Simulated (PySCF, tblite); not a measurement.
# C₃H₉Ge₂NO: geometry, infrared bands and NMR shifts

Wanted: the infrared bands and NMR shifts of C₃H₉Ge₂NO (`C[O][GeH2][CH2][GeH2][C]#N`), by calculation.

Computed with tblite 0.8.0 and PySCF 2.14.0, with density-fitted response routines of our own, on a single molecule in the gas phase. Atoms count from 0, in the outputs and in this text.

**1. The molecule as given**

16 atoms, charge 0, multiplicity 1; geometry from: force field or distance geometry start.

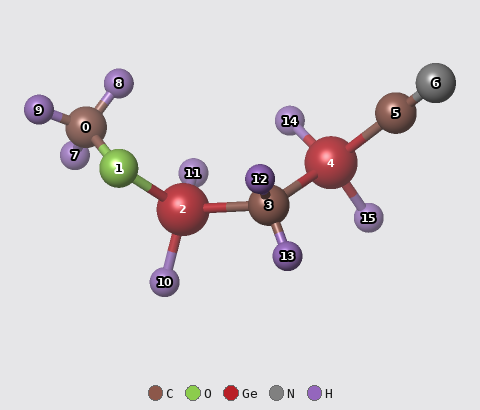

The starting geometry (carbon brown, oxygen green, germanium red, nitrogen grey, hydrogen purple), atoms numbered.

**2. Relaxing the molecule with GFN2-xTB**

What the job is given:

```
{"job": {"kind": "relax", "xc": "GFN2-xTB", "basis": "xTB"}, "charge": 0, "multiplicity": 1}
C      2.794600     0.605700     0.571200
O      2.138400     0.453300    -0.671600
Ge     0.880900    -0.771600    -0.411400
C     -0.857500    -0.176900    -1.165400
Ge    -2.102900    -0.208700     0.315800
C     -3.441600     1.100700     0.136700
N     -4.265800     1.902000     0.014800
H      3.048200    -0.379700     1.006400
H      2.124600     1.171200     1.269900
H      3.725700     1.161800     0.427600
H      1.288000    -2.111000    -1.026700
H      0.684000    -0.965800     1.130400
H     -0.711900     0.786900    -1.624600
H     -1.216000    -0.919000    -1.906400
H     -1.274300    -0.064000     1.608400
H     -2.821800    -1.576000     0.313500
```

Run with:

```console
$ OMP_NUM_THREADS=1 python probes_run.py task.json out
```

This one command runs all jobs of the session in turn.

The program printed:

```text
step      E/eV     max force
  0    -592.35777    1.967
  1    -592.35832    5.123
  2    -592.48432    0.600
  3    -592.51604    0.472
  4    -592.56909    0.761
  5    -592.60053    0.565
  6    -592.63476    0.437
  7    -592.65608    0.457
  8    -592.67913    0.543
  9    -592.69510    0.401
 10    -592.70585    0.234
 11    -592.71364    0.228
 12    -592.72383    0.326
 13    -592.73845    0.488
 14    -592.75599    0.518
 15    -592.77176    0.316
 16    -592.78251    0.232
 17    -592.78988    0.264
 18    -592.79745    0.321
 19    -592.80416    0.264
 20    -592.80929    0.185
 21    -592.81433    0.177
 22    -592.82105    0.278
 23    -592.82782    0.267
 24    -592.83257    0.159
 25    -592.83521    0.128
 26    -592.83713    0.121
 27    -592.83972    0.187
 28    -592.84327    0.200
 29    -592.84701    0.163
 30    -592.85018    0.138
 31    -592.85295    0.135
 32    -592.85586    0.137
 33    -592.85918    0.175
 34    -592.86185    0.168
 35    -592.86336    0.089
 36    -592.86442    0.134
 37    -592.86574    0.162
 38    -592.86846    0.161
 39    -592.87004    0.102
 40    -592.87161    0.104
 41    -592.87290    0.094
 42    -592.87445    0.130
 43    -592.87632    0.138
 44    -592.87813    0.129
 45    -592.88046    0.168
 46    -592.88329    0.153
 47    -592.88753    0.183
 48    -592.89038    0.154
 49    -592.89222    0.092
 50    -592.89340    0.137
 51    -592.89478    0.107
 52    -592.89629    0.169
 53    -592.89772    0.085
 54    -592.89853    0.070
 55    -592.89912    0.071
 56    -592.89977    0.096
 57    -592.90068    0.103
 58    -592.90141    0.071
 59    -592.90199    0.062
 60    -592.90239    0.051
 61    -592.90281    0.080
 62    -592.90330    0.083
 63    -592.90395    0.074
 64    -592.90446    0.088
 65    -592.90501    0.068
 66    -592.90554    0.063
 67    -592.90607    0.061
 68    -592.90653    0.090
 69    -592.90687    0.080
 70    -592.90713    0.042
 71    -592.90739    0.039
 72    -592.90772    0.067
 73    -592.90815    0.109
 74    -592.90866    0.110
 75    -592.90916    0.124
 76    -592.90962    0.063
 77    -592.91010    0.049
 78    -592.91061    0.084
 79    -592.91092    0.075
 80    -592.91129    0.083
 81    -592.91162    0.047
 82    -592.91195    0.060
 83    -592.91224    0.053
 84    -592.91250    0.042
 85    -592.91281    0.067
 86    -592.91326    0.065
 87    -592.91384    0.086
 88    -592.91448    0.080
 89    -592.91517    0.078
 90    -592.91593    0.148
 91    -592.91694    0.148
 92    -592.91832    0.261
 93    -592.92052    0.223
 94    -592.92328    0.321
 95    -592.92647    0.216
 96    -592.92919    0.435
 97    -592.93340    0.179
 98    -592.93625    0.271
 99    -592.94103    0.236
100    -592.94390    0.117
101    -592.93770    0.961
102    -592.94721    0.258
103    -592.94843    0.224
104    -592.95064    0.273
105    -592.95252    0.289
106    -592.95564    0.112
107    -592.95942    0.316
108    -592.96050    0.172
109    -592.96258    0.072
110    -592.96343    0.108
111    -592.96586    0.148
112    -592.96729    0.141
113    -592.96895    0.084
114    -592.97082    0.151
115    -592.97168    0.195
116    -592.97276    0.094
117    -592.97400    0.074
118    -592.97501    0.073
119    -592.97607    0.088
120    -592.97705    0.065
121    -592.97817    0.068
122    -592.97906    0.092
123    -592.97965    0.048
124    -592.98017    0.074
125    -592.98080    0.057
126    -592.98161    0.060
127    -592.98242    0.100
128    -592.98320    0.068
129    -592.98396    0.054
130    -592.98467    0.060
131    -592.98531    0.062
132    -592.98589    0.073
133    -592.98640    0.063
134    -592.98696    0.057
135    -592.98757    0.080
136    -592.98816    0.116
137    -592.98861    0.096
138    -592.98907    0.055
139    -592.98953    0.044
140    -592.99006    0.086
141    -592.99071    0.089
142    -592.99161    0.104
143    -592.99250    0.092
144    -592.99328    0.102
145    -592.99399    0.131
146    -592.99467    0.077
147    -592.99561    0.092
148    -592.99693    0.083
149    -592.99859    0.182
150    -593.00074    0.208
151    -593.00336    0.257
152    -593.00533    0.212
153    -593.00484    0.596
154    -593.00941    0.179
155    -593.01096    0.097
156    -593.01491    0.117
157    -593.01855    0.232
158    -593.02229    0.153
159    -593.02896    0.187
160    -593.03195    0.287
161    -593.03451    0.185
162    -593.03788    0.107
163    -593.03954    0.341
164    -593.03957    0.306
165    -593.04069    0.272
166    -593.04147    0.194
167    -593.04195    0.094
168    -593.04223    0.069
169    -593.04266    0.061
170    -593.04300    0.052
171    -593.04330    0.050
172    -593.04366    0.041
173    -593.04409    0.047
174    -593.04460    0.056
175    -593.04527    0.078
176    -593.04625    0.076
177    -593.04768    0.107
178    -593.04971    0.136
179    -593.05218    0.165
180    -593.05468    0.174
181    -593.05687    0.192
182    -593.05890    0.122
183    -593.06061    0.289
184    -593.06215    0.104
185    -593.06367    0.157
186    -593.06497    0.276
187    -593.06587    0.177
188    -593.06684    0.088
189    -593.06858    0.051
190    -593.06941    0.087
191    -593.06994    0.068
192    -593.07047    0.070
193    -593.07105    0.052
194    -593.07188    0.058
195    -593.07222    0.055
196    -593.07266    0.042
197    -593.07287    0.032
198    -593.07302    0.027
199    -593.07313    0.030
200    -593.07323    0.043
201    -593.07329    0.040
202    -593.07335    0.037
203    -593.07344    0.025
204    -593.07354    0.030
205    -593.07363    0.035
206    -593.07370    0.042
207    -593.07376    0.037
208    -593.07384    0.026
209    -593.07394    0.030
210    -593.07405    0.028
211    -593.07417    0.033
212    -593.07433    0.037
213    -593.07460    0.039
214    -593.07504    0.052
215    -593.07558    0.072
216    -593.07607    0.062
217    -593.07643    0.060
218    -593.07673    0.038
219    -593.07696    0.033
220    -593.07719    0.043
221    -593.07735    0.041
222    -593.07751    0.038
223    -593.07769    0.039
224    -593.07790    0.041
225    -593.07814    0.057
226    -593.07801    0.111
227    -593.07854    0.034
228    -593.07875    0.033
229    -593.07876    0.122
230    -593.07929    0.038
231    -593.07949    0.037
232    -593.07802    0.209
233    -593.07969    0.019
234    -593.07980    0.016
235    -593.07981    0.082
236    -593.08000    0.016
237    -593.08006    0.018
238    -593.08018    0.061
239    -593.08030    0.024
240    -593.08043    0.024
241    -593.08068    0.048
242    -593.08081    0.030
243    -593.08096    0.030
244    -593.07972    0.175
245    -593.08106    0.022
246    -593.08112    0.019
247    -593.08097    0.091
248    -593.08123    0.015
249    -593.08126    0.009
```

Step by step: (not every step is listed)

```csv
step,energy from step 0 (eV),largest force (eV/Å)
0,0.0000,1.9675
1,-0.0006,5.1226
2,-0.1266,0.5998
3,-0.1583,0.4719
4,-0.2113,0.7612
5,-0.2428,0.5654
6,-0.2770,0.4372
7,-0.2983,0.4569
8,-0.3214,0.5431
31,-0.4952,0.1346
54,-0.5408,0.0696
77,-0.5523,0.0488
100,-0.5861,0.1174
123,-0.6219,0.0482
146,-0.6369,0.0771
169,-0.6849,0.0609
192,-0.7127,0.0705
215,-0.7178,0.0723
238,-0.7224,0.0607
244,-0.7219,0.1746
245,-0.7233,0.0225
246,-0.7234,0.0191
247,-0.7232,0.0910
248,-0.7235,0.0154
249,-0.7235,0.0093
```

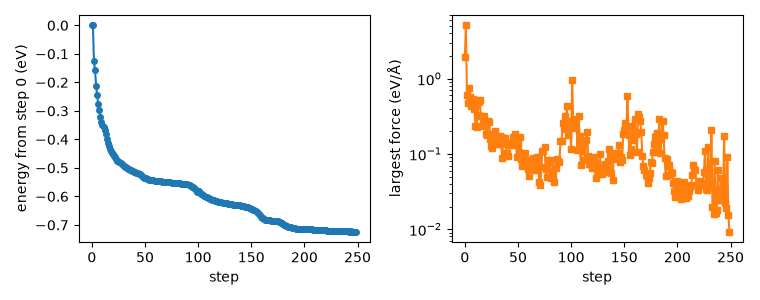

Energy and largest force along the relaxation.

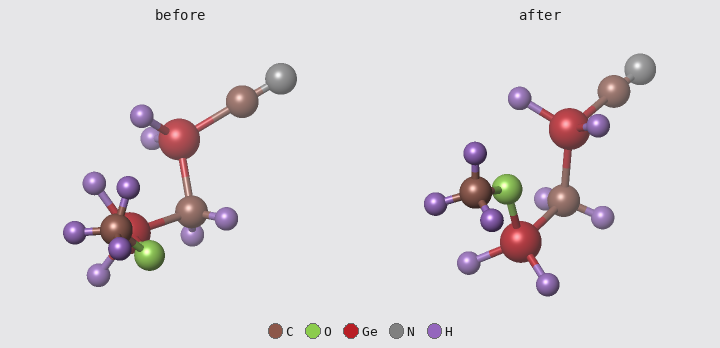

Before and after, at one scale.

Close pairs (by a distance rule), those that changed most:

```csv
bond,before (Å),after (Å),change (Å)
Ge4–H15,1.545,1.494,-0.051
Ge2–H11,1.566,1.517,-0.050
Ge4–C5,1.881,1.929,+0.048
Ge4–H14,1.542,1.495,-0.048
C3–Ge4,1.935,1.979,+0.044
C0–H8,1.121,1.090,-0.031
Ge2–C3,1.986,1.961,-0.025
C3–H13,1.108,1.090,-0.019
```

The final coordinates are the input of the step that follows.

**3. Infrared spectrum with GFN2-xTB**

What the job is given:

```
{"job": {"kind": "ir", "xc": "GFN2-xTB", "basis": "xTB"}, "charge": 0, "multiplicity": 1}
C      2.346723     0.156908     1.213328
O      1.138061     0.019215     0.501774
Ge     0.941708    -0.800472    -1.064630
C     -0.992749    -0.509076    -1.198725
Ge    -1.536276     0.573903     0.366048
C     -3.429240     0.867673     0.139471
N     -4.552942     1.038277    -0.001400
H      2.766063    -0.819394     1.469893
H      2.126614     0.703850     2.130293
H      3.084897     0.715206     0.632185
H      1.833727    -0.094585    -2.067153
H      1.438102    -2.224572    -0.903380
H     -1.255718     0.011336    -2.119059
H     -1.534000    -1.454884    -1.199652
H     -0.954562     1.949951     0.407160
H     -1.428007    -0.124393     1.682436
```

The program printed:

```text
mode    cm-1     km/mol
  1      36.8      0.05
  2      52.9      2.67
  3      68.9      4.99
  4      73.2      0.46
  5      84.4      2.81
  6     127.5      8.49
  7     162.1      0.31
  8     254.5     14.31
  9     268.5      3.72
 10     320.3      0.02
 11     402.5     25.57
 12     420.9     19.54
 13     455.2     36.51
 14     472.8     89.56
 15     563.2     89.64
 16     567.6     41.76
 17     631.5     57.84
 18     636.8    118.50
 19     675.6    324.20
 20     689.6    154.24
 21     714.2     53.60
 22     797.8    162.64
 23     824.6    218.17
 24     969.3      0.07
 25    1061.1    105.93
 26    1070.2    107.13
 27    1133.8      2.60
 28    1141.8      7.12
 29    1412.6      0.92
 30    1417.6      0.53
 31    1478.7      4.41
 32    1483.7      2.32
 33    1845.5    302.90
 34    1901.9    557.82
 35    2009.6    178.95
 36    2067.7    420.12
 37    2336.6     40.77
 38    2937.2     40.54
 39    2947.9     39.00
 40    2960.6     26.80
 41    2970.5     10.08
 42    2992.6     25.16
```

The strongest bands and the atoms that carry them (share of the mass-weighted mode):

```csv
cm⁻¹,km/mol,atoms
676,324.2,"H11 29 %, H10 28 %, H14 14 %, H15 11 %"
690,154.2,"H15 34 %, H14 31 %, H10 13 %, H11 13 %"
798,162.6,"H15 46 %, H14 46 %"
825,218.2,"H11 46 %, H10 46 %"
1846,302.9,"H11 52 %, H10 47 %"
1902,557.8,"H10 52 %, H11 46 %"
2010,178.9,"H14 52 %, H15 47 %"
2068,420.1,"H15 52 %, H14 46 %"
```

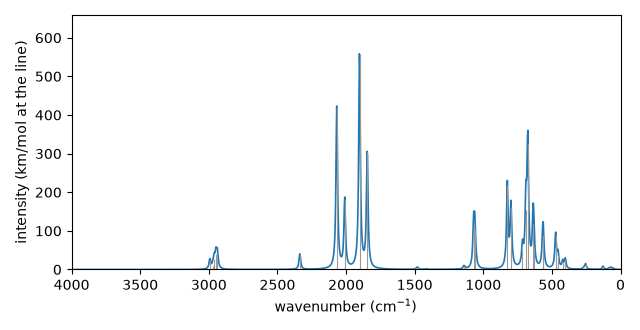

The infrared spectrum from these modes, unscaled. Lines are broadened to a width of 14 cm⁻¹ (Lorentzian).

**4. NMR shieldings: PBE0/pcSseg-1**

Same as in step 3 but for these lines:

```diff
@@ -1,2 +1,2 @@
-{"job": {"kind": "ir", "xc": "GFN2-xTB", "basis": "xTB"}, "charge": 0, "multiplicity": 1}
+{"job": {"kind": "nmr", "xc": "PBE0", "basis": "pcSseg-1"}, "charge": 0, "multiplicity": 1}
 C      2.346723     0.156908     1.213328
```

Level: GIAO PBE0/pcSseg-1 NMR shielding, non-relativistic, gas phase.

The program printed:

```text
coarse grid: 62920 points
cycle   1  E = -4402.2271846539  dE = -7.113e-01  |g| = 1.428e+00  |ddm| = 3.796e+00
cycle   2  E = -4401.8634069535  dE =  3.638e-01  |g| = 1.931e+00  |ddm| = 1.971e+00
cycle   3  E = -4402.3868727171  dE = -5.235e-01  |g| = 4.607e-01  |ddm| = 1.510e+00
cycle   4  E = -4402.4245049446  dE = -3.763e-02  |g| = 1.442e-01  |ddm| = 3.094e-01
cycle   5  E = -4402.4270573884  dE = -2.552e-03  |g| = 8.117e-02  |ddm| = 1.159e-01
cycle   6  E = -4402.4283448228  dE = -1.287e-03  |g| = 8.500e-03  |ddm| = 5.205e-02
cycle   7  E = -4402.4283555858  dE = -1.076e-05  |g| = 2.993e-03  |ddm| = 8.353e-03
cycle   8  E = -4402.4283577781  dE = -2.192e-06  |g| = 6.613e-04  |ddm| = 2.840e-03
final grid: 130248 points
cycle   9  E = -4402.4283687190  dE =  6.286e-08  |g| = 8.981e-04  |ddm| = 1.804e-03
cycle  10  E = -4402.4283684338  dE =  2.851e-07  |g| = 1.418e-03  |ddm| = 1.712e-03
cycle  11  E = -4402.4283688992  dE = -4.653e-07  |g| = 2.751e-04  |ddm| = 1.026e-03
cycle  12  E = -4402.4283689152  dE = -1.600e-08  |g| = 2.591e-05  |ddm| = 1.671e-04
cycle  13  E = -4402.4283689153  dE = -1.382e-10  |g| = 7.047e-06  |ddm| = 2.338e-05
converged SCF energy = -4402.4283689153

GIAO shielding tensors (ppm)
atom      isotropic    diamagn.    paramagn.     s11        s22        s33       span
  0 C      129.286     239.797    -110.511     99.994    100.789    187.076     87.082
  1 O      326.335     406.486     -80.151    294.000    302.809    382.196     88.196
  2 Ge    1332.182    2756.750   -1424.568   1218.443   1284.215   1493.889    275.446
  3 C      187.808     257.613     -69.805    159.936    199.824    203.665     43.730
  4 Ge    1549.076    2754.945   -1205.869   1485.899   1515.321   1646.008    160.109
  5 C       61.457     261.909    -200.452    -56.679    -51.811    292.861    349.541
  6 N      -90.374     337.583    -427.956   -287.752   -286.694    303.325    591.077
  7 H       28.130      27.993       0.137     23.630     25.006     35.755     12.124
  8 H       27.803      28.608      -0.804     22.884     25.460     35.065     12.181
  9 H       28.141      28.008       0.132     23.659     24.998     35.765     12.106
 10 H       26.491      29.440      -2.948     20.337     21.066     38.071     17.735
 11 H       26.478      29.392      -2.914     20.322     21.041     38.072     17.750
 12 H       30.692      30.925      -0.232     24.547     28.449     39.081     14.534
 13 H       30.593      31.020      -0.427     24.551     28.402     38.824     14.273
 14 H       27.351      29.244      -1.893     19.415     24.501     38.136     18.721
 15 H       27.342      29.259      -1.917     19.359     24.513     38.155     18.796
```

It took 81 s on 1 thread of Arm Neoverse N1, shared host; peak memory 0.88 GiB.

The references, computed at this level on geometries of the same kind, shield at (ppm): ¹H TMS 31.72, ¹³C TMS 186.9, ¹⁵N NH3 267.7, ¹⁷O H2O 336.1, ⁷³Ge GeMe4 1331. Their shielding less the atom's gives the shift. The references are single molecules in the gas phase, so shifts against H2O, NH3, PH3, H3PO4 or CFCl3 are not on the usual liquid scales and can be off by tens of ppm. Atoms listed in one row are averaged.

```csv
atoms,environment,σ (ppm),δ (ppm)
C5,nitrile carbon,61.5,125.5
C0,methyl carbon bonded to O,129.3,57.6
C3,sp3 CH2 bonded to 2 Ge,187.8,-0.9
"H10, H11","hydrogen on a germanium bonded to C, O",26.48,5.23
"H14, H15",hydrogen on a germanium bonded to 2 C,27.35,4.37
"H7, H8, H9",hydrogen on a methyl carbon bonded to O,28.02,3.69
"H12, H13",hydrogen on an sp3 CH2 bonded to 2 Ge,30.64,1.07
O1,"oxygen bonded to C, Ge",326.3,9.7
Ge2,"germanium bonded to C, O, 2 H",1332,-1
Ge4,"germanium bonded to 2 C, 2 H",1549,-218
N6,nitrile nitrogen,-90.4,358.1
```

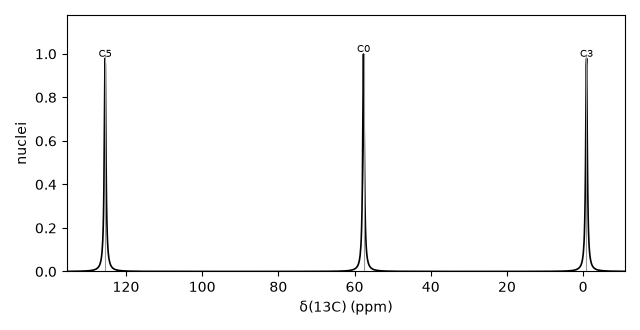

¹³C lines at the computed shifts, without couplings. Lines are broadened to a width of 0.51 ppm (Lorentzian).

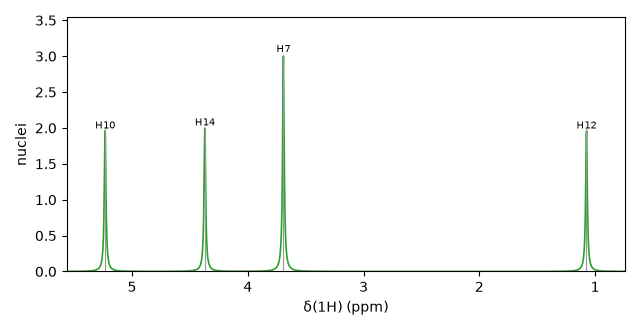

¹H lines at the computed shifts, without couplings. Lines are broadened to a width of 0.02 ppm (Lorentzian).

The run also stored atomic charges by several schemes (e):

```csv
atoms,Mulliken,IAO,Hirshfeld,ESP fit
C0,0.01,-0.20,-0.04,-0.32
O1,-0.77,-0.62,-0.22,-0.24
Ge2,0.73,0.86,0.42,0.50
C3,-0.77,-0.76,-0.22,-0.49
Ge4,0.56,0.68,0.38,0.37
C5,-0.19,-0.14,-0.05,0.17
N6,-0.24,-0.22,-0.23,-0.42
```

ESP fit charges:

C0 -0.32; O1 -0.24; Ge2 0.50; C3 -0.49; Ge4 0.37; C5 0.17; N6 -0.42; H7 0.13; H8 0.14; H9 0.13; H10 -0.08; H11 -0.08; H12 0.16; H13 0.15; H14 -0.06; H15 -0.06

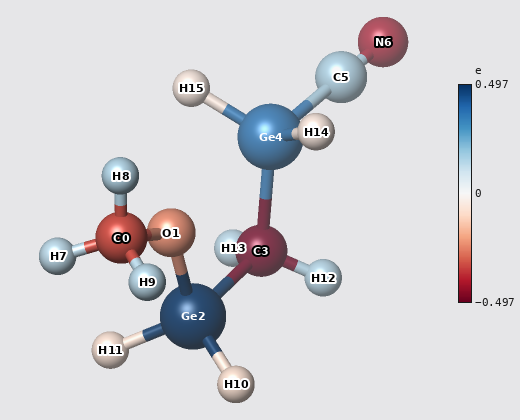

ESP fit charges, as colours on the atoms.

Mayer bond orders: C0–O1 0.91, O1–Ge2 0.74, Ge2–C3 0.95, C3–Ge4 0.91, Ge4–C5 0.76, C5–N6 2.98.

**5. Results**

| quantity | value |
| --- | --- |
| strongest single infrared mode (GFN2-xTB) | 1902 cm⁻¹, 558 km/mol |
| zero-point energy (GFN2-xTB) | 65.0 kcal/mol |
| ¹³C shifts against TMS (PBE0/pcSseg-1) | 125.5, 57.6, -0.9 ppm |
| ¹H shifts against TMS (PBE0/pcSseg-1, means over atoms taken as alike) | 5.23, 4.37, 3.69, 1.07 ppm |
| ¹⁷O shifts against H2O (PBE0/pcSseg-1) | 9.7 ppm |
| ⁷³Ge shifts against GeMe4 (PBE0/pcSseg-1) | -1, -218 ppm |
| ¹⁵N shifts against NH3 (PBE0/pcSseg-1) | 358.1 ppm |

**Reading.** Relaxing lowered the energy by 0.723 eV in 249 steps; the close pair that moved most is Ge4–H15, from 1.545 to 1.494 Å. No mode is imaginary among the 42: a minimum at this level. The strongest single mode, at 1902 cm⁻¹, moves mainly H10 and H11. Unscaled tight-binding wavenumbers are off by several per cent, some by more. Its intensities can rank the bands wrongly. C5 (nitrile carbon) lies farthest downfield among carbon, at 125.5 ppm; C≡N carbons fall here, among the sp2 signals but without a proton. At PBE0/pcSseg-1: The largest span, 591 ppm, is at N6, where the paramagnetic term is -428 ppm. Spin-orbit coupling is left out, which matters for shieldings and couplings at and beside the heavy atoms.
